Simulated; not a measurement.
# 1T-BiTeI bilayer: electron bands

1T-BiTeI bilayer; a = 4.336 Å in the plane. The bands below were taken from a PBE calculation by the program (a plane-wave cutoff of 420 eV and 12 × 12 × 1 k-points). Zero is the top of the valence band.

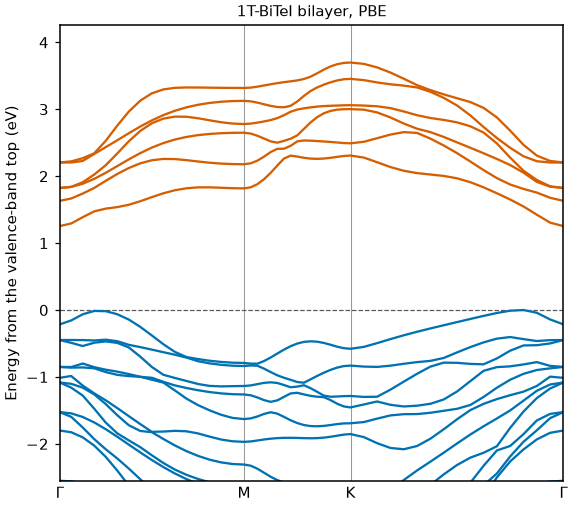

**Where on the path is the highest filled state?** Between Γ and K (about 19 % of the way from Γ). Another maximum, between Γ and M (about 19 % of the way from Γ), lies only 14 meV lower.

**Where does the lowest empty state lie?** At Γ.

**Is the gap on this path direct, and how large is it?** Indirect, 1.25 eV; the smallest vertical gap is 1.45 eV.

Gaps from PBE tend to fall short of measured ones, often by a third or more. Spin–orbit coupling is left out.

Measured cost: 27 s on 8 threads of Arm Neoverse V1, shared host (SCF, bands and DOS, PBE-D3(BJ), BiTeI, 6 atoms, k-mesh 12×12×1, cutoff 420 eV).
